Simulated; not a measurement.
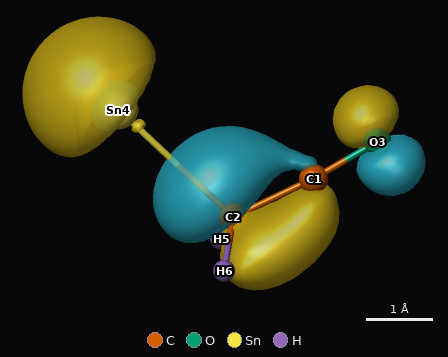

*C₂H₂OSn (charge +1, doublet). The HOMO (β) at ±0.15 Å⁻³ᐟ² (yellow and cyan are the two phases), seen at a tilt.*

Geometry: r2SCAN-D4/def2-SVP; core potentials replace the inner electrons of Sn.

Theory: isolated molecule in a Gaussian basis; Kohn-Sham density functional theory, functional PBE0.

```tsv
atom	x (Å)	y (Å)	z (Å)
C	-1.0723	-0.2166	-0.2353
C	-1.0378	1.0465	-0.7651
O	-1.1624	-1.2870	0.1445
Sn	-2.6301	1.1948	-2.6396
H	-1.3637	1.8082	-0.0354
H	-0.0491	1.2866	-1.1935
```

Where does this orbital lie, and at what energy?

Its weight (Hirshfeld) is mainly on Sn4 (about 40 %), C2 (about 35 %), O3 (about 10 %) and C1 (about 10 %). Its energy is −13.35 eV.

The run behind this (6 atoms in its input) needed 45 s (wall time) on one thread of Arm Neoverse V1. The host was shared, and the program was a development build.
